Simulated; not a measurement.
## Run report: Si$_{3}$ (charge +1), single-point calculation

Si$_{3}$, charge +1, multiplicity 2, computed with UKS PBE0-D4/def2-TZVPP.

The geometry comes from this level: PBE0-D4/def2-TZVPP.

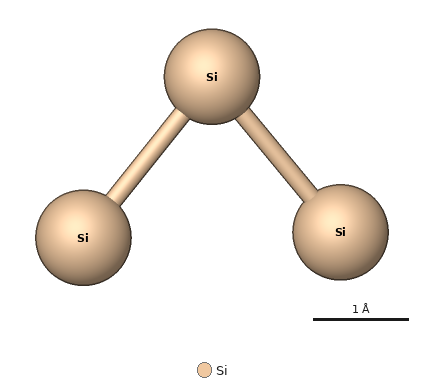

The structure (ball-and-stick view, seen at a tilt). Bond lengths as drawn: Si–Si 2.17 Å.

Results in brief

| quantity | value |
| --- | --- |
| outcome | converged |
| total energy | −23611.9827 eV |
| mean-field energy | −23611.8728 eV |
| ⟨S²⟩ | 0.894 |
| SCF solution under orbital rotations | stable |
| hardware | 4 threads of Intel Xeon (Granite Rapids), 16 GiB of memory available, shared host |
| wall time | 1.8 s (CPU time 6.4 s) |
| peak memory | 0.3 GiB |

Notes

⟨S²⟩ is 0.89 against 0.75 for a pure state: the solution is spin-contaminated.

Input
```yaml
crystal:
  periodic: [false, false, false]
  atoms:
    - { symbol: Si, position_ang: [1.48777692, -0.0330486, 0.04055202] }
    - { symbol: Si, position_ang: [-0.39524089, 1.04498307, -0.01505601] }
    - { symbol: Si, position_ang: [-1.09043603, -1.01113447, -0.02544599] }
magnetization:
  spin_polarized: true
  initial_magnetization: 1
total_charge: 1
basis:
  gaussian: { orbitals: def2-TZVPP }
hamiltonian:
  xc: pbe0
  dispersion: d4
```

Launched with:
```bash
dft run input.yaml --threads 4 --pin off --max-ram 10240MiB --backend cpu --events-out ev --progress --plain --runs-dir out
```

What the program printed
```
Engine: dft, x86_64-unknown-linux-gnu
Functional definition: PBE0
  parameter a = 0.25
  parameter kappa = 0.804
  parameter beta = 0.06672455060314922
  exchange = (1 - a)*pbe_x(kappa = kappa, mu = beta*pi^2/3) + a*exact_x
  correlation = pbe_c(beta = beta)
873 factors; their error is unknown
mean field evaluation 1: about -23607.9119 eV, gradient 2.5e1 eV
mean field evaluation 2: about -23606.5212 eV, gradient 2.9e1 eV
mean field evaluation 4: about -23611.7506 eV, gradient 2.5e0 eV
mean field evaluation 8: about -23611.8183 eV, gradient 1.6e-1 eV
mean field evaluation 16: about -23611.8727 eV, gradient 7.5e-3 eV
mean field evaluation 32: about -23611.4929 eV, gradient 2.9e0 eV
mean field -23611.87274220 eV, -867.7203185738 hartree, gradient 1.8e-5 eV, S^2 0.893560; 4 other end points of the search recorded, 0 dependent functions left out
reference -23611.87276630 eV, -867.7203194595 hartree; 21, 20 occupied and 105, 106 virtual orbitals, 873 factors
Total energy: -23611.98266289 eV, -867.7243580844 hartree
```
